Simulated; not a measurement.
# A defect in a wire: armchair BN nanoribbon (N = 3, H edges), P in place of one edge or surface N

Aim: how much does this defect scatter, and at which energies?

Program: an electronic-structure code. Level of theory: DFT PBE, plane waves, PAW; relaxation of a wire's period, in the first sound run; inputs show where later runs differ. Results are calculated unless marked as measured.

## Step 1: The structure

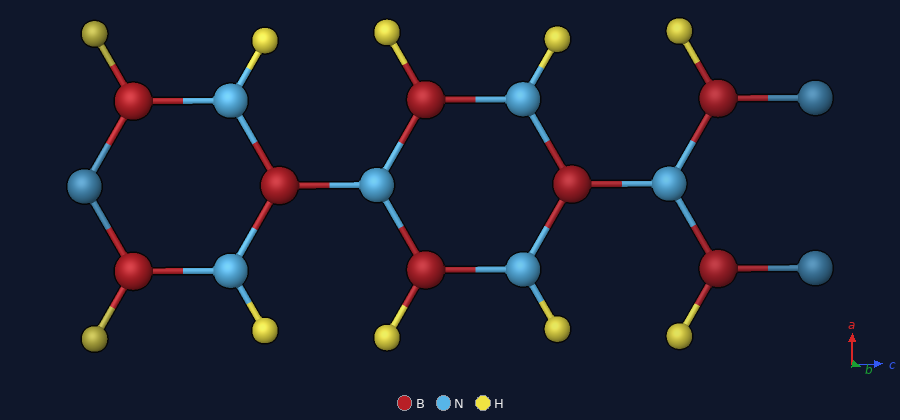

Start, viewed from the side, with the c axis across the page; boron red, nitrogen blue, hydrogen yellow. 1×1×2 cells are drawn. Some periodic images of atoms are drawn too.

The cell holds 10 atoms: 3 B, 3 N and 4 H. Cell: a = 11.503 Å, b = 7.000 Å, c = 4.350 Å, α = 90.0°, β = 90.0°, γ = 90.0°. Vacuum lies along a and b. The structure's axis is c.

## Step 2: The relaxed wire

Band widths follow the bond lengths, so the wire is relaxed first. The atoms and the third cell vector are free; the box across stays fixed as vacuum. A Fermi-Dirac smearing is set since the result may be a metal. The pressure printed is a third of the stress's trace over the whole box, vacuum included; only the stress along the axis is relaxed.

Contents of input.yaml:

```yaml
crystal:
  lattice:
    - [11.503, 0.0, 0.0]
    - [0.0, 7.0, 0.0]
    - [0.0, 0.0, 4.35]
  atoms:
    - { symbol: B, position: [0.390848406, 0.5, 0.0] }
    - { symbol: B, position: [0.609180465, 0.5, 0.0] }
    - { symbol: "N", position: [0.390848406, 0.5, 0.333333333] }
    - { symbol: "N", position: [0.609180465, 0.5, 0.333333333] }
    - { symbol: H, position: [0.314055751, 0.5, 0.450574713] }
    - { symbol: H, position: [0.68597312, 0.5, 0.450574713] }
    - { symbol: B, position: [0.500014435, 0.5, 0.5] }
    - { symbol: "N", position: [0.500014435, 0.5, 0.833333333] }
    - { symbol: H, position: [0.304268452, 0.5, 0.867816092] }
    - { symbol: H, position: [0.695760419, 0.5, 0.867816092] }
kpoints:
  mp_grid: { grid: [1, 1, 19] }
scf:
  occupations: { method: fermi_dirac, width: 0.05 }
hamiltonian:
  xc: pbe
relax:
  cell: { fix: [a, b, alpha, beta, gamma] }
  max_steps: 60
```

Started as:

```
$ dft run input.yaml --threads 4 --pin off --max-ram 16384MiB --backend cpu --events-out ev --progress --plain --runs-dir out
```

Numbers of over 12 decimals in the logs are rounded to 6 here.

The log of the run:

```text
Engine: dft, aarch64-unknown-linux-gnu
Pseudopotentials: kind: paw
Pseudopotential: B, paw, valence charge 3, recommended cutoff 420 eV (normal), B.paw
Pseudopotential: N, paw, valence charge 5, recommended cutoff 420 eV (normal), N.paw
Pseudopotential: H, paw, valence charge 1, recommended cutoff 420 eV (normal), H.paw
Functional definition: PBE
  parameter kappa = 0.804
  parameter beta = 0.066725
  exchange = pbe_x(kappa = kappa, mu = beta*pi^2/3)
  correlation = pbe_c(beta = beta)
Crystal: 10 atoms, lattice volume = 350.266 Å³
Basis set: ecut = 420 eV, 6859 PW (Γ), exchange–correlation on 160×96×60 points (8 copies of the dense FFT grid, shifted against one another)
Bands: 24, of which v1, the nominal top of the filled ones, is band 14 counted from 1 (13 counted from 0)
Symmetry: 4 space group operations
Space group: Pmm2 (ITA 25), of the structure as read, at distance tolerance 7.0e-5 Å
k-points: 10 of 19 (time reversal used)
Non-local potential: B, projectors of the file, l = 0: 2, l = 1: 2, l = 2: 1
Non-local potential: N, projectors of the file, l = 0: 2, l = 1: 2, l = 2: 1
Non-local potential: H, projectors of the file, l = 0: 2, l = 1: 1
PAW form: soft (Blöchl's): semilocal exchange-correlation on the pseudo side does not see the compensation charge
PAW one-centre angular grid: B, 110 points (default); XC on 64 Gauss nodes
PAW one-centre angular grid: N, 110 points (default); XC on 64 Gauss nodes
PAW one-centre angular grid: H, 110 points (default); XC on 64 Gauss nodes
Initial density: superposition of atomic densities (neutral atoms: chi_scale 0, normalization atom), corrected by the library's trained network
Initial wavefunctions: pseudopotential atomic-orbital guess
Functional: x = pbe(κ = 0.804, μ = 0.219515), c = pbe(β = 0.066725)
SCF iter   1: F=—  HF=-1689.567042 eV  |F-HF|=—  |Δ(HF+E_count)|=         —  Δρ=2.10e-3  dr2=1.35e-2  ethr=1.77e-3  ⟨swp⟩=7.1  Hψ=1426  notcnv=0  defer=2
preconditioner: auto → Resta (q_TF=auto, 1.791 Å⁻¹)  ε∞=1.6  [insulator: Δε(μ)=4.576 eV  Ē_g=13.358 eV  σ=0.050 eV  W_gap=1.00  n_scr=34 (ndim 8)  ℏωp=10.5 eV  f_vac=0.689  D(μ)=0.00/eV (n_scr^D=0)  ε∞_Penn≈1.6  vacuum switching on, ρ_ref=1.3e-2 e/Å³]
SCF iter   2: F=—  HF=-1689.569983 eV  |F-HF|=—  |Δ(HF+E_count)|=   2.94e-3  Δρ=9.80e-4  dr2=2.70e-3  ethr=4.81e-5  ⟨swp⟩=2.1  Hψ=465  notcnv=0  defer=44
SCF iter   3: F=—  HF=-1689.571792 eV  |F-HF|=—  |Δ(HF+E_count)|=   1.81e-3  Δρ=5.01e-4  dr2=7.19e-4  ethr=9.63e-6  ⟨swp⟩=2.0  Hψ=378  notcnv=0  defer=44
SCF iter   4: F=—  HF=-1689.572120 eV  |F-HF|=—  |Δ(HF+E_count)|=   3.29e-4  Δρ=9.90e-5  dr2=3.26e-5  ethr=2.57e-6  ⟨swp⟩=2.0  Hψ=380  notcnv=0  defer=44
SCF iter   5: F=—  HF=-1689.572177 eV  |F-HF|=—  |Δ(HF+E_count)|=   5.65e-5  Δρ=3.32e-5  dr2=3.13e-6  ethr=1.16e-7  ⟨swp⟩=2.1  Hψ=359  notcnv=0  defer=44
SCF iter   6: F=—  HF=-1689.572178 eV  |F-HF|=—  |Δ(HF+E_count)|=   1.15e-6  Δρ=1.18e-5  dr2=4.29e-7  ethr=1.12e-8  ⟨swp⟩=2.0  Hψ=327  notcnv=0  defer=44
SCF iter   7: F=-1689.572178 eV  HF=-1689.572178 eV  |F-HF|=8.48e-8  |Δ(HF+E_count)|=   2.67e-8  Δρ=4.31e-6  dr2=3.66e-8  ethr=3.57e-10  ⟨swp⟩=5.0  Hψ=769  notcnv=0
SCF 1 converged in 7 iterations: F = -1689.572178 eV  dr2 = 3.66e-8
  greatest PAW one-centre occupation: 0.796 electrons in one spin orbital (limit 2), on the N atom at site 7 (counted from 0), in its partial waves of l = 0
relax step   1: F+E_penalty+E_count = -1689.57217811 eV  Δ(F+E_penalty+E_count) = +0.000e0 eV  max|allowed force component| = 1.541e0 eV/Å  Δτ_max = 0.0000 Å  P = +0.121 GPa  Ω = 350.266 Å³  fix = [a, b, alpha, beta, gamma]  reactions: a -0.142, b +0.056 GPa  (7 SCF iters, dr2 threshold 1.00e-7 eV, accepted)
Crystal: 10 atoms, lattice volume = 355.288 Å³
Basis set: ecut = 420 eV, 6983 PW (Γ), exchange–correlation on 160×96×60 points (8 copies of the dense FFT grid, shifted against one another)
Initial density: handed on by an earlier stage of this run
Initial wavefunctions: those handed on with the density
iter 1 solved again at ethr=2.52e-4 eV; its pass at ethr=3.10e-3 eV (dr2=7.04e-2 eV) is discarded
SCF iter   1: F=—  HF=-1689.769761 eV  |F-HF|=—  |Δ(HF+E_count)|=         —  Δρ=5.89e-3  dr2=7.30e-2  ethr=2.52e-4  ⟨swp⟩=1.9  Hψ=1426  notcnv=0
preconditioner: auto → Resta (q_TF=auto, 1.786 Å⁻¹)  ε∞=1.6  [insulator: Δε(μ)=4.626 eV  Ē_g=13.417 eV  σ=0.050 eV  W_gap=1.00  n_scr=34 (ndim 8)  ℏωp=10.4 eV  f_vac=0.692  D(μ)=0.00/eV (n_scr^D=0)  ε∞_Penn≈1.6  vacuum switching on, ρ_ref=1.3e-2 e/Å³]
SCF iter   2: F=—  HF=-1689.754534 eV  |F-HF|=—  |Δ(HF+E_count)|=   1.52e-2  Δρ=2.59e-3  dr2=1.11e-2  ethr=2.52e-4  ⟨swp⟩=2.1  Hψ=444  notcnv=0
SCF iter   3: F=—  HF=-1689.754313 eV  |F-HF|=—  |Δ(HF+E_count)|=   2.21e-4  Δρ=1.12e-3  dr2=3.31e-3  ethr=3.97e-5  ⟨swp⟩=2.0  Hψ=432  notcnv=0
SCF iter   4: F=—  HF=-1689.753760 eV  |F-HF|=—  |Δ(HF+E_count)|=   5.53e-4  Δρ=2.40e-4  dr2=9.93e-5  ethr=1.18e-5  ⟨swp⟩=2.2  Hψ=359  notcnv=0
SCF iter   5: F=—  HF=-1689.753756 eV  |F-HF|=—  |Δ(HF+E_count)|=   3.64e-6  Δρ=4.71e-5  dr2=6.39e-6  ethr=3.55e-7  ⟨swp⟩=2.9  Hψ=386  notcnv=0
SCF iter   6: F=-1689.753758 eV  HF=-1689.753758 eV  |F-HF|=4.39e-7  |Δ(HF+E_count)|=   2.27e-6  Δρ=1.85e-5  dr2=9.51e-7  ethr=3.57e-9  ⟨swp⟩=5.0  Hψ=768  notcnv=0
SCF 2 converged in 6 iterations: F = -1689.753758 eV  dr2 = 9.51e-7
  greatest PAW one-centre occupation: 0.797 electrons in one spin orbital (limit 2), on the N atom at site 3 (counted from 0), in its partial waves of l = 0
relax step   2: F+E_penalty+E_count = -1689.75375781 eV  Δ(F+E_penalty+E_count) = -1.816e-1 eV  max|allowed force component| = 5.535e-1 eV/Å  Δτ_max = 0.0603 Å  P = -0.007 GPa  Ω = 355.288 Å³  energy of the carried Pulay correction = -3.738e-3 eV  fix = [a, b, alpha, beta, gamma]  reactions: a +0.098, b +0.043 GPa  (6 SCF iters, dr2 threshold 1.00e-6 eV, accepted)
Crystal: 10 atoms, lattice volume = 356.018 Å³
iter 1 solved again at ethr=3.98e-5 eV; its pass at ethr=3.10e-3 eV (dr2=1.11e-2 eV) is discarded
SCF iter   1: F=—  HF=-1689.775871 eV  |F-HF|=—  |Δ(HF+E_count)|=         —  Δρ=2.23e-3  dr2=1.10e-2  ethr=3.98e-5  ⟨swp⟩=2.0  Hψ=1208  notcnv=0
preconditioner: auto → Resta (q_TF=auto, 1.786 Å⁻¹)  ε∞=1.6  [insulator: Δε(μ)=4.645 eV  Ē_g=13.460 eV  σ=0.050 eV  W_gap=1.00  n_scr=34 (ndim 8)  ℏωp=10.4 eV  f_vac=0.688  D(μ)=0.00/eV (n_scr^D=0)  ε∞_Penn≈1.6  vacuum switching on, ρ_ref=1.3e-2 e/Å³]
SCF iter   2: F=—  HF=-1689.773245 eV  |F-HF|=—  |Δ(HF+E_count)|=   2.63e-3  Δρ=9.50e-4  dr2=1.55e-3  ethr=3.92e-5  ⟨swp⟩=3.0  Hψ=419  notcnv=0
SCF iter   3: F=—  HF=-1689.773116 eV  |F-HF|=—  |Δ(HF+E_count)|=   1.29e-4  Δρ=3.84e-4  dr2=3.83e-4  ethr=5.55e-6  ⟨swp⟩=2.0  Hψ=346  notcnv=0
SCF iter   4: F=—  HF=-1689.772989 eV  |F-HF|=—  |Δ(HF+E_count)|=   1.27e-4  Δρ=8.16e-5  dr2=1.28e-5  ethr=1.37e-6  ⟨swp⟩=2.0  Hψ=362  notcnv=0
SCF iter   5: F=—  HF=-1689.772992 eV  |F-HF|=—  |Δ(HF+E_count)|=   3.55e-6  Δρ=2.30e-5  dr2=1.56e-6  ethr=4.59e-8  ⟨swp⟩=2.5  Hψ=401  notcnv=0
SCF iter   6: F=-1689.772992 eV  HF=-1689.772992 eV  |F-HF|=4.42e-8  |Δ(HF+E_count)|=   7.41e-8  Δρ=7.59e-6  dr2=1.60e-7  ethr=3.57e-9  ⟨swp⟩=5.0  Hψ=760  notcnv=0
SCF 3 converged in 6 iterations: F = -1689.772992 eV  dr2 = 1.60e-7
  greatest PAW one-centre occupation: 0.798 electrons in one spin orbital (limit 2), on the N atom at site 2 (counted from 0), in its partial waves of l = 0
relax step   3: F+E_penalty+E_count = -1689.77299231 eV  Δ(F+E_penalty+E_count) = -1.923e-2 eV  max|allowed force component| = 4.953e-2 eV/Å  Δτ_max = 0.0232 Å  P = +0.041 GPa  Ω = 356.018 Å³  energy of the carried Pulay correction = -4.276e-3 eV  fix = [a, b, alpha, beta, gamma]  reactions: a +0.051, b +0.040 GPa  (6 SCF iters, dr2 threshold 1.00e-6 eV, accepted)
[...]
relax step   4: F+E_penalty+E_count = -1689.77299895 eV  Δ(F+E_penalty+E_count) = -6.646e-6 eV  max|allowed force component| = 1.660e-2 eV/Å  Δτ_max = 0.0010 Å  P = +0.014 GPa  Ω = 356.147 Å³  energy of the carried Pulay correction = -4.371e-3 eV  fix = [a, b, alpha, beta, gamma]  reactions: a +0.004, b +0.040 GPa  (4 SCF iters, dr2 threshold 1.53e-7 eV, accepted)
[...]
relax step   5: F+E_penalty+E_count = -1689.77298900 eV  Δ(F+E_penalty+E_count) = +9.947e-6 eV  max|allowed force component| = 2.512e-3 eV/Å  Δτ_max = 0.0005 Å  P = +0.013 GPa  Ω = 356.171 Å³  energy of the carried Pulay correction = -4.389e-3 eV  fix = [a, b, alpha, beta, gamma]  reactions: a -0.000, b +0.040 GPa  (4 SCF iters, dr2 threshold 1.72e-8 eV, accepted)
Initial wavefunctions: pseudopotential atomic-orbital guess (no wavefunctions were taken with the density)
iter 1 solved again at ethr=3.64e-7 eV; its pass at ethr=3.10e-3 eV (dr2=1.02e-4 eV) is discarded
SCF iter   1: F=—  HF=-1689.776412 eV  |F-HF|=—  |Δ(HF+E_count)|=         —  Δρ=8.37e-5  dr2=1.90e-6  ethr=3.64e-7  ⟨swp⟩=3.3  Hψ=2180  notcnv=0
preconditioner: auto → Resta (q_TF=auto, 1.786 Å⁻¹)  ε∞=1.6  [insulator: Δε(μ)=4.639 eV  Ē_g=13.460 eV  σ=0.050 eV  W_gap=1.00  n_scr=34 (ndim 8)  ℏωp=10.4 eV  f_vac=0.687  D(μ)=0.00/eV (n_scr^D=0)  ε∞_Penn≈1.6  vacuum switching on, ρ_ref=1.3e-2 e/Å³]
SCF iter   2: F=—  HF=-1689.777251 eV  |F-HF|=—  |Δ(HF+E_count)|=   8.39e-4  Δρ=4.20e-5  dr2=4.89e-7  ethr=6.78e-9  ⟨swp⟩=2.0  Hψ=400  notcnv=0
SCF iter   3: F=—  HF=-1689.777681 eV  |F-HF|=—  |Δ(HF+E_count)|=   4.30e-4  Δρ=1.16e-5  dr2=1.28e-7  ethr=1.75e-9  ⟨swp⟩=2.0  Hψ=462  notcnv=0
SCF iter   4: F=—  HF=-1689.777725 eV  |F-HF|=—  |Δ(HF+E_count)|=   4.44e-5  Δρ=1.22e-6  dr2=3.36e-9  ethr=4.57e-10  ⟨swp⟩=2.0  Hψ=380  notcnv=0
SCF iter   5: F=—  HF=-1689.777725 eV  |F-HF|=—  |Δ(HF+E_count)|=   3.63e-7  Δρ=4.23e-7  dr2=6.65e-10  ethr=1.20e-11  ⟨swp⟩=2.0  Hψ=357  notcnv=0
SCF iter   6: F=-1689.777725 eV  HF=-1689.777725 eV  |F-HF|=1.64e-9  |Δ(HF+E_count)|=   1.50e-9  Δρ=1.57e-7  dr2=7.90e-11  ethr=1.00e-12  ⟨swp⟩=3.6  Hψ=918  notcnv=0
SCF 6 converged in 6 iterations: F = -1689.777725 eV  dr2 = 7.90e-11
relax step   6: F+E_penalty+E_count = -1689.77772542 eV  Δ(F+E_penalty+E_count) = -4.736e-3 eV  max|allowed force component| = 3.395e-3 eV/Å  Δτ_max = 0.0000 Å  P = +0.029 GPa  Ω = 356.171 Å³  fix = [a, b, alpha, beta, gamma]  reactions: a +0.002, b +0.060 GPa  stress off target by 2.52e-2 GPa on what of the cell is left free  SCF on the basis re-selected at this cell (its energy is not comparable with the rows above)  (6 SCF iters)
basis re-selected at this cell: Δ(F+E_penalty+E_count) = -4.736e-3 eV, ΔP = +0.016 GPa vs the last step (what re-selecting the basis moved, of the pressure what is left beyond the Pulay correction that the steps carried, after the strain that the cell walked since its last selection, with what the two solves' SCF thresholds leave and, on support functions, any second-order correction that the steps lacked; it is no m [...]
SCF converged after 6 iterations
Free energy (F): -1689.777725 eV
Harris-Foulkes:  -1689.777725 eV  (|F-HF|=1.64e-9)
Internal energy: -1689.777725 eV  (E = F + TS)
E sigma→0 (E₀):  -1689.777725 eV
Fermi energy:    -1.905183 eV
--- Per-component energies (eV) ---
  E_band       = -297.975511
  E_kinetic    = 600.140731
  E_local      = -4307.753110  (includes V_loc(G=0)·N_el)
  E_nonlocal   = 180.585880
  E_hartree    = 1843.288830
  E_xc         = -310.329888
  E_vxc        = -386.346083  (∫ρ·V_xc dr)
  E_paw        = -622.570566  (= ΣΔE_a)
  E_vpaw       = -71.175705  (= ΣTr[D̂ρ^β])
  E_aug_tail   = -0.005040  (compensation charges beyond the density's cutoff)
  E_ewald      = 926.865438
  E_smearing   = -0.000000  (= −TS)
  E_closure    = 0.000000  (closes the sum)
  Σ components = -1689.777725   (vs F -1689.777725, Δ=0.00e0)
--- Forces (eV/Å), atoms counted from 1 ---
  atom   1  B     -0.00279843    -0.00000000    -0.00222101
  atom   2  B      0.00279843    -0.00000000    -0.00222101
  atom   3  N     -0.00003127     0.00000000     0.00339514
  atom   4  N      0.00003127     0.00000000     0.00339514
  atom   5  H      0.00015029    -0.00000000    -0.00222585
  atom   6  H     -0.00015029    -0.00000000    -0.00222585
  atom   7  B     -0.00000000     0.00000000     0.00128213
  atom   8  N      0.00000000    -0.00000000    -0.00080013
  atom   9  H      0.00116491     0.00000000     0.00080936
  atom  10  H     -0.00116491     0.00000000     0.00080936
  max |Σ_I F_I| component: 2.72e-6 eV/Å
--- Stress (GPa, compression-positive) ---
        0.001587       0.000000      -0.000000
        0.000000       0.060222       0.000000
       -0.000000       0.000000       0.025190
  P = ⅓ Tr σ = 0.0290 GPa (0.290 kbar)
--- Relaxed structure (5 steps of the walk, 5 accepted, 1 SCFs on fresh bases) ---
  F+E_penalty+E_count = -1689.77772542 eV   max|allowed force component| = 3.395e-3 eV/Å   (the final SCF, on the basis selected at the relaxed cell)
  cell:  # Å, volume = 356.1712 Å³
    - [11.503, 0, 0]
    - [0, 7.0, 0]
    - [0, 0, 4.423333]
  atoms:
    - { symbol: B, position: [0.392216, 0.5, 0.00491224] }
    - { symbol: B, position: [0.607813, 0.5, 0.00491224] }
    - { symbol: N, position: [0.394733, 0.5, 0.326165] }
    - { symbol: N, position: [0.605296, 0.5, 0.326165] }
    - { symbol: H, position: [0.317740, 0.5, 0.438110] }
    - { symbol: H, position: [0.682289, 0.5, 0.438110] }
    - { symbol: B, position: [0.5000144354, 0.5, 0.502745] }
    - { symbol: N, position: [0.5000144354, 0.5, 0.834654] }
    - { symbol: H, position: [0.299037, 0.5, 0.880504] }
    - { symbol: H, position: [0.700991, 0.5, 0.880504] }
```

Elapsed: 11 s, on 4 threads of Arm Neoverse V1, shared host; peak memory 0.56 GiB.

The steps of the relaxation:

| step | energy less that of the first step (eV) | largest force component (eV/Å) | pressure (GPa) | volume (Å³) |
| --- | --- | --- | --- | --- |
| 1 | 0.0000 | 1.5411 | 0.12 | 350.27 |
| 2 | -0.1816 | 0.5535 | -0.01 | 355.29 |
| 3 | -0.2008 | 0.0495 | 0.04 | 356.02 |
| 4 | -0.2008 | 0.0166 | 0.01 | 356.15 |
| 5 | -0.2008 | 0.0025 | 0.01 | 356.17 |
| 6* | -0.2055 | 0.0034 | 0.03 | 356.17 |

Relaxation steps marked * repeat the geometry before them on a plane-wave basis chosen anew for their cell, so energy and pressure can jump there.

Forces are held to the 4 operations that the run works with; a distortion that breaks them can't arise in this run.

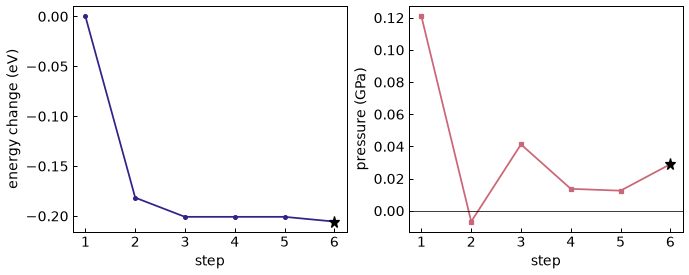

Energy and pressure along the relaxation. Stars mark steps on a basis chosen anew.

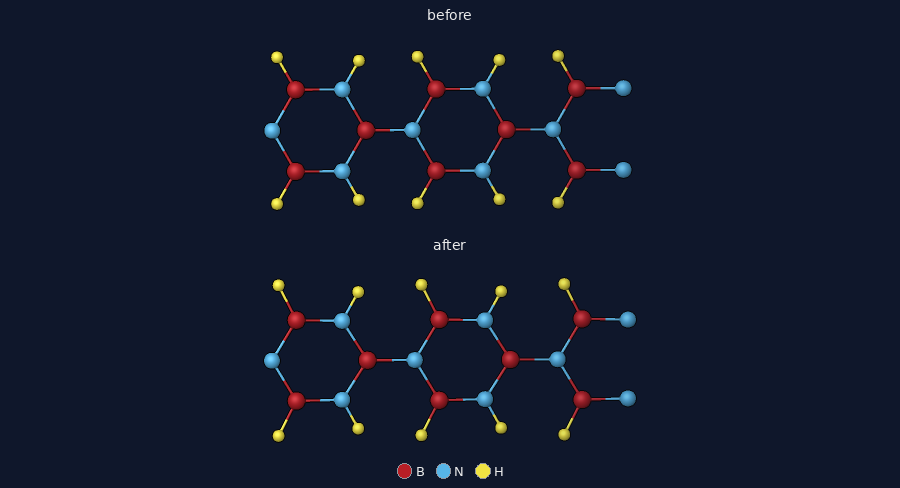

Before and after, at one scale.

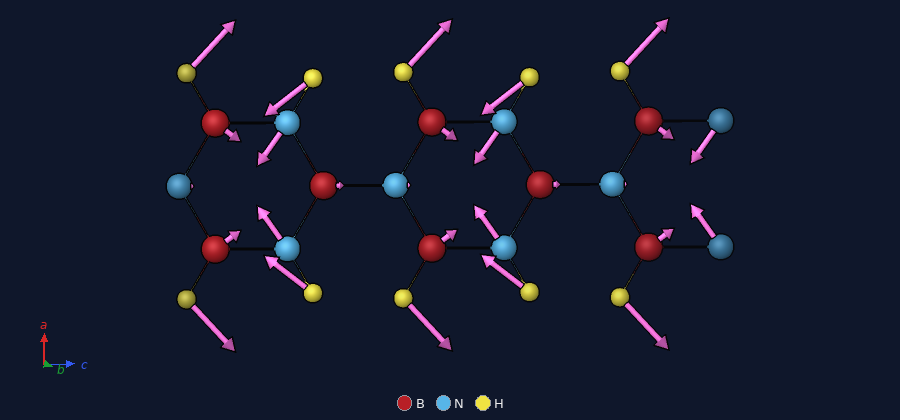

Displacements in the relaxation, exaggerated, measured against the changing cell; the longest in the cell stands for 0.08 Å. 1×1×2 cells are drawn. Some periodic images of atoms are drawn too.

| cell as run | before | after | change |
| --- | --- | --- | --- |
| c (Å) | 4.350 | 4.423 | +1.7 % |

The atoms that moved most (Å, along periodic axes as changes of fractional coordinates times the final cell, across vacuum about the mean position):

| atom | dx | dy | dz | length |
| --- | --- | --- | --- | --- |
| H9 | -0.060 | 0.000 | 0.056 | 0.082 |
| H10 | 0.060 | 0.000 | 0.056 | 0.082 |
| H6 | -0.042 | 0.000 | -0.055 | 0.070 |
| H5 | 0.042 | 0.000 | -0.055 | 0.070 |
| N4 | -0.045 | 0.000 | -0.032 | 0.055 |
| N3 | 0.045 | 0.000 | -0.032 | 0.055 |
| B2 | -0.016 | 0.000 | 0.022 | 0.027 |
| B1 | 0.016 | 0.000 | 0.022 | 0.027 |

Numbers from this step:

| Property | Result |
| --- | --- |
| cell length along the wire | 4.423 Å |

The cell's length comes to 4.423 Å with spin left out.

[end of part 1 of 4]

[Logs are printed without paths, hosts, clocks, repeated set-up lines and the standing remarks that a program may print on its own settings, such as how far it seeks lower states.]

[Hosts, paths, dates, database ids (printed as entryN), source tags and the programs' standing remarks are cut or masked in the printed files.]
